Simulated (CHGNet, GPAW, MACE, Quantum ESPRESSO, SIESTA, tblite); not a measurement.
**Bi in place of Cu in Σ13 (320)[001] symmetric tilt boundary in Cu with 13 % Al, 8 of 10 solute atoms at the boundaries (76 atoms): do the methods agree on the site?**

At which of several sites of Σ13 (320)[001] symmetric tilt boundary in Cu with 13 % Al, 8 of 10 solute atoms at the boundaries (76 atoms) does Bi in place of Cu cost least, and do cheaper methods find the same site as plane waves?

The results are calculated values.

In doubt: a PseudoDojo file used here is known to give poor structures and forces (SIESTA), which bears on pressures, cells, forces and phonons.

### Step 1. Set-up

The cell holds 76 atoms (10 Al and 66 Cu), with edges of 7.37, 6.89 and 19.81 Å. Recipe: Two grains of Cu, mirror images, two boundaries a cell, the joint chosen and relaxed with the MACE-MP-0b2 potential; the cell scaled by Vegard's rule for 10 Al among 76 atoms, 8 of them put at random on the 25 sites nearest the other grain and the rest on the 25 sites farthest from it; atoms relaxed with that potential at fixed cell. Lattice constants are starting values near those of PBE. Then the atoms were relaxed with MACE MP-0b3 medium in the fixed cell. Regions: lower grain, 42 atoms; upper grain, 34 atoms.

### Step 2. The reference input

Quantum ESPRESSO 7.5: Kohn-Sham DFT, PBE, SSSP efficiency 1.3.0 pseudopotentials, plane waves. Its input, pw.in, for the unchanged cell:

```
&control
  calculation = 'scf'
  pseudo_dir = './pseudo'
  outdir = './tmp'
  disk_io = 'none'
  tprnfor = .true.
  tstress = .true.
/
&system
  ibrav = 0
  nat = 76
  ntyp = 2
  ecutwfc = 60
  ecutrho = 480
  nosym = .true.
  occupations = 'smearing'
  smearing = 'fd'
  degauss = 0.003675
/
&electrons
  conv_thr = 3.8e-07
  electron_maxstep = 100
  mixing_beta = 0.2
  mixing_mode = 'local-TF'
  diagonalization = 'david'
/
ATOMIC_SPECIES
Al 26.982 Al.upf
Cu 63.546 Cu.upf
CELL_PARAMETERS angstrom
7.36996 0.00000 0.00000
1.84249 6.64319 0.00000
0.00000 0.00000 19.80960
ATOMIC_POSITIONS crystal
Al 0.18052 0.25917 0.00134
Cu 0.28691 0.85136 0.99944
Al 0.39032 0.49470 0.05905
Cu 0.48376 0.07867 0.06616
[... 70 atom lines left out ...]
Cu 0.82726 0.68671 0.56629
Cu 0.92054 0.29943 0.55728
K_POINTS gamma
```

```console
$ OMP_NUM_THREADS=1 mpirun -np 4 pw.x -in pw.in > output.txt
```

Run time: 5.2 min. Hardware: 4 MPI ranks of Arm Neoverse V2, shared host; peak memory 4.5 GiB.

It converged with an r.m.s. force component of 0.10 eV/Å and a pressure of -2.6 GPa.

### Step 3. Levels of theory

The levels share the cells and solve them as single points, though not every level runs every cell. CPU time is summed over a level's finished runs, on a host shared with the other runs, so it is rough; the force column is the median over cells of the r.m.s. difference of force components from the reference.

| level | basis or training data | k-points | runs finished | CPU time | peak memory (GiB) | force difference (meV/Å) |
| --- | --- | --- | --- | --- | --- | --- |
| QE, PBE | plane waves, SSSP efficiency, 60/480 Ry | Γ | 6 of 6 | 2.2 h | 4.5 | reference |
| GPAW dzp, PBE | dzp orbitals, PAW, h 0.18 Å | Γ | 5 of 5 | - | - | 38 |
| SIESTA DZP, PBE | DZP orbitals, shift 0.01 Ry, mesh 500 Ry | Γ | 5 of 5 | - | - | 75 |
| tblite GFN1-xTB | tight binding with its own dispersion term | Γ | 5 of 5 | - | - | 262 |
| CHGNet r2SCAN | trained on r2SCAN plane-wave data | - | 6 of 6 | - | - | 119 |
| MACE MP-0b3 medium | trained on PBE(+U) plane-wave data | - | 6 of 6 | - | - | 104 |

The reference's own r.m.s. force component runs from 101 to 110 meV/Å over these cells. MACE MP-0b3 medium relaxed the atoms, so in the cells that it relaxed its own forces are small, and its entry isn't an independent test there.

### Step 4. The sites

Each changed cell was relaxed with MACE MP-0b3 medium before the single points. Neighbours are the site's nearest atoms before the change.

```
site  nearest atoms  their mean distance (Å)  atoms within 6 Å       region  largest move on relaxing (Å)  longest force left in the reference (eV/Å)
Cu50           Cu12                     2.60                76  lower grain                          1.16                                        0.42
Cu19          AlCu9                     2.52                68  lower grain                          0.50                                        0.51
Cu46         AlCu11                     2.59                73  lower grain                          0.29                                        0.38
 Cu4         Al3Cu9                     2.65                73  lower grain                          0.73                                        0.52
Cu65        Al2Cu10                     2.59                74  upper grain                          1.30                                        0.43
```

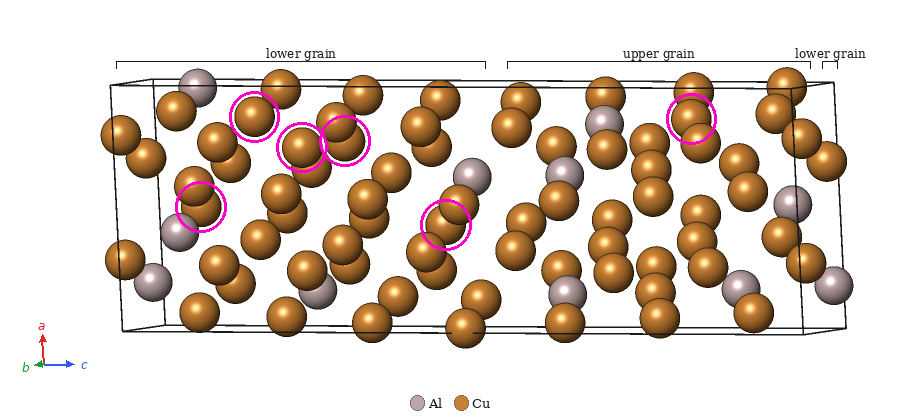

The unchanged cell with the tried sites ringed (aluminium light grey, copper orange). Some periodic images of atoms are drawn too.

### Step 5. Site energies

All changed cells hold the same atoms, so within one level their energies compare with no chemical potential. Energies in eV, less that of Cu50, the reference's cheapest site; the last column is the largest deviation from the reference once each row's mean is taken off.

```
             level  Cu50  Cu19  Cu46   Cu4  Cu65  cheapest  largest deviation
           QE, PBE  0.00  0.18  0.86  1.00  1.13      Cu50                  -
     GPAW dzp, PBE  0.00  0.23  0.90  1.13  1.20      Cu50               0.07
   SIESTA DZP, PBE  0.00  0.42  0.96  1.29  1.34      Cu50               0.17
   tblite GFN1-xTB  0.00  0.40  0.23  0.68  0.32      Cu50               0.52
     CHGNet r2SCAN  0.00  0.02  0.54  0.22  0.43      Cu50               0.39
MACE MP-0b3 medium  0.00  0.25  0.60  0.19  0.77      Cu50               0.54
```

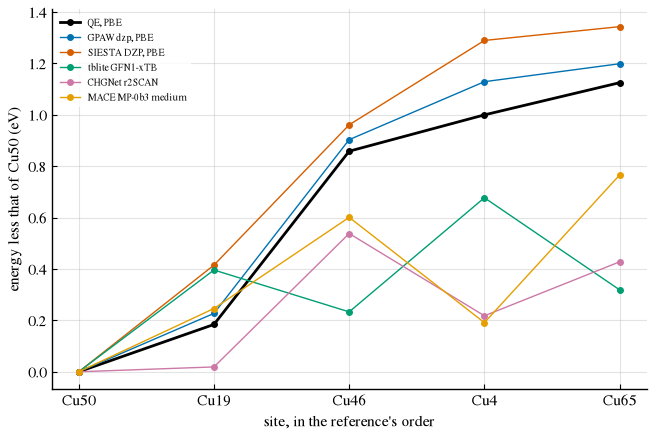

Site energies by level.

### Step 6. Findings

In the reference the cheapest site is Cu50 (Cu12, lower grain) and the dearest Cu65 (Al2Cu10, upper grain), 1.1 eV higher. All 5 other levels pick the same cheapest site, and 2 give the whole order. GPAW dzp, PBE follows the reference most closely (0.07 eV at worst) and MACE MP-0b3 medium least (0.54 eV).

The other programs at PBE deviate by 0.17 eV at most, the learned potentials by 0.39 to 0.54 eV.

Caveats: The geometries are those of MACE MP-0b3 medium; forces of up to 0.52 eV/Å remain in the reference, so relaxing in DFT would lower the energies, by amounts that can differ from site to site and can change the order. For MACE MP-0b3 medium alone these are relaxed energies. Defects interact with their periodic images. Atoms moved by over 1 Å in some relaxations, so part of the differences can come from the host's rearranging. Only 5 of the 66 Cu sites are compared. Learned potentials don't solve for electrons, so the charge or spin state of a defect can't be set in them. The reference samples only Γ, in a cell whose shortest periodic width is 7 Å. The reference isn't exact: its cutoffs and mesh weren't converged further here. SIESTA's automatically made basis is far from complete, and its potentials were converted by us (checked for H, C, O, Si, Ge and Ca alone). The learned potentials mimic data converged in k, so the sampling error of the reference's coarse mesh counts against them here, while programs on the same mesh share it. The reference has no spin polarisation, so local moments can't form. Where levels are smeared, the DFT runs use Fermi–Dirac occupations at 580 K (0.05 eV), and energies are free energies.

[Logs are printed without paths, hosts, clocks, repeated set-up lines and the standing remarks that a program may print on its own settings, such as how far it seeks lower states.]

[Hosts, paths, dates, database ids (printed as entryN), source tags and the programs' standing remarks are cut or masked in the printed files.]
